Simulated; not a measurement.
A series of calculations on BH$_{3}$S$_{2}$F

**1. Relaxation**

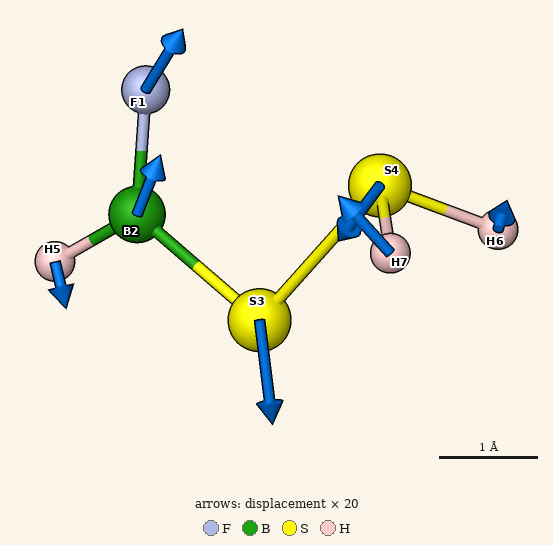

This is a relaxation of BH3S2F (charge +1). The starting structure is drawn; blue arrows show the displacements, magnified 20 times. The two geometries are superimposed by the best rigid fit.

A ball-and-stick model, seen at a tilt.

The run was meant to prepare an end point of a later path (torsion) calculation, from a guessed geometry; whether the relaxed structure still is that end point isn't judged here.

These are results of RKS PBE0/def2-SVP, not measurements. Settings: no spin polarisation; force threshold 0.015 eV/Å; at most 40 steps.

**Describe the change and its energy.**

The atom that moves furthest after the best rigid fit is S3 (0.056 Å). By element the largest moves are S 0.056 Å, F 0.047 Å, H 0.041 Å, B 0.036 Å. Some distances before and after: B2–S3 1.809 → 1.846 Å, B2–H5 1.164 → 1.200 Å, S3–S4 2.118 → 2.111 Å, S4–H6 1.360 → 1.365 Å. Bond angles that change, for instance: S3–B2–H5 118.7° → 114.0°, B2–S3–S4 102.4° → 98.8°, F1–B2–H5 123.4° → 126.2°. After 6 geometry steps the energy has fallen by 0.065 eV. Largest force component: 1 eV/Å at the start, 0.0052 eV/Å at the end. Cost: 25 s on 1 thread of Intel(R) Xeon(R) Processor @ 2.70GHz, with other jobs on the host, peak memory 0.16 GiB.

**2. Relaxation**

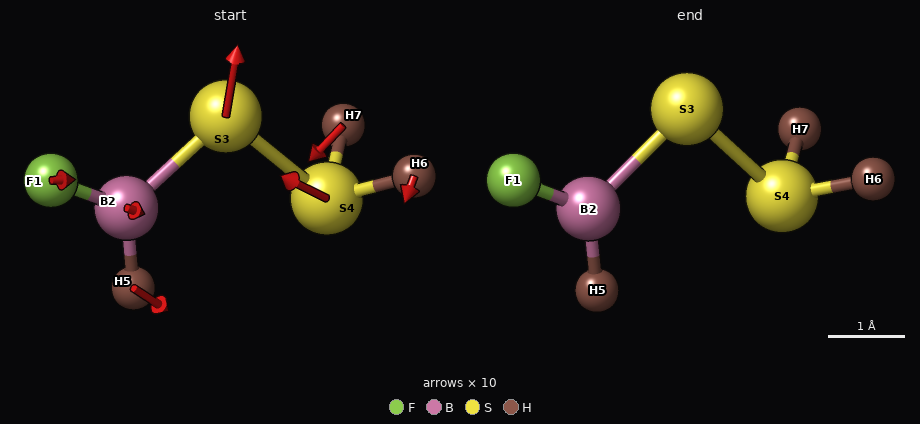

The structure of BH₃S₂F (charge +1) before (left) and after (right) a relaxation, at one scale. The red arrows give the displacements, magnified 10 times.

Style: ball-and-stick. Shown at a tilt.

The run was meant to prepare an end point of a later path (torsion) calculation, from a guessed geometry; whether the relaxed structure still is that end point isn't judged here.

Computed with RKS PBE0/def2-SVP. Settings: no spin polarisation; force threshold 0.015 eV/Å; at most 40 steps.

> Summarise the run.

Over 6 geometry steps the energy falls by 0.106 eV. Largest force component: 1.2 eV/Å at the start, 0.0082 eV/Å at the end. The largest move after the best rigid fit is that of S3, 0.11 Å. By element the largest moves are S 0.11 Å, H 0.08 Å, F 0.04 Å, B 0.03 Å. Among the contacts that change: B2–S3 1.809 → 1.864 Å, B2–H5 1.164 → 1.200 Å, S3–S4 2.118 → 2.095 Å, S4–H6 1.360 → 1.365 Å. Bond angles that change, for instance: B2–S3–S4 102.4° → 96.2°, F1–B2–S3 117.9° → 113.9°, S3–S4–H6 98.0° → 100.2°. Cost: 23 s on 1 thread of Intel(R) Xeon(R) Processor @ 2.70GHz, on a shared host, peak memory 0.16 GiB.

**3. Path**

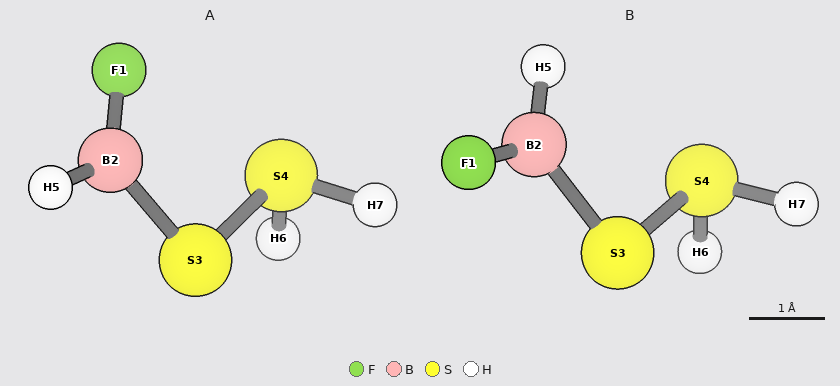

The two relaxed end points of a path for BH$_{3}$S$_{2}$F (charge +1). The picture is a ball-and-stick view, seen from a free direction.

Computed with RKS PBE0/def2-SVP.

Input
```yaml
crystal:
  periodic: [false, false, false]
  atoms:
    - { symbol: F, position_ang: [0.878139, -1.360098, 1.091817] }
    - { symbol: B, position_ang: [0.569427, -1.476126, -0.164463] }
    - { symbol: S, position_ang: [-0.260098, -0.077333, -1.038937] }
    - { symbol: S, position_ang: [-0.373484, 1.286207, 0.567981] }
    - { symbol: H, position_ang: [0.770385, -2.434417, -0.857794] }
    - { symbol: H, position_ang: [-1.682227, 1.656649, 0.456479] }
    - { symbol: H, position_ang: [0.097857, 2.405109, -0.055083] }
total_charge: 1
basis:
  gaussian: { orbitals: def2-SVP }
hamiltonian:
  xc: pbe0
neb:
  order_check: false
  images: 5
  f_tol: 0.03
  max_iterations: 60
  initial_path: idpp
  final_atoms:
    - { symbol: F, position_ang: [0.81273143, -2.50077146, -0.81073782] }
    - { symbol: B, position_ang: [0.57278759, -1.44398964, -0.10712924] }
    - { symbol: S, position_ang: [-0.27029799, -0.07880573, -1.0565037] }
    - { symbol: S, position_ang: [-0.37802188, 1.27300774, 0.53983809] }
    - { symbol: H, position_ang: [0.84789905, -1.30675329, 1.05327612] }
    - { symbol: H, position_ang: [-1.68485956, 1.65652219, 0.44471128] }
    - { symbol: H, position_ang: [0.09976037, 2.40078118, -0.06345472] }
```

Launched with:
```bash
dft run input.yaml --threads 1 --pin off --max-ram 2048MiB --backend cpu --events-out ev --progress --plain --runs-dir out
```

What barrier does the band find between them, and by what path?

Forward barrier 13.4 kcal/mol, backward barrier 11.8 kcal/mol, with image 3 at the top; the reaction energy is +1.6 kcal/mol. The motion is a rotation about the B2–S3 bond by about 180°. No bond forms or breaks between the ends. Among the angles between lasting bonds that change up to the highest image: S3–B2–H5 114.0° → 120.1°, B2–S3–S4 98.8° → 94.0°. The band converged in 9 iterations. The largest component of the band force went from 1.2 to 0.015 eV/Å. The climbing image converged on the top of the path. Its vibrational analysis gives one imaginary mode (181i cm⁻¹), as a transition state must have.

Energies of the converged images:

```tsv
image	path (Å)	E (kcal/mol)
0	0.00	0.0
1	0.71	2.2
2	1.42	9.4
3	2.13	13.4
4	2.80	10.1
5	3.47	4.2
6	4.15	1.6
```

The geometry at the top of the path:

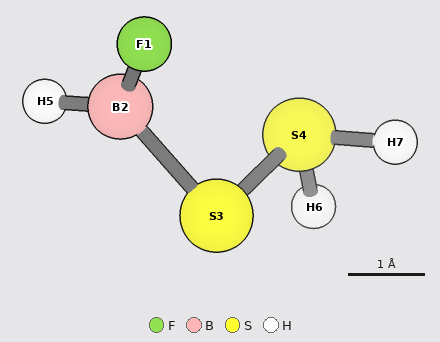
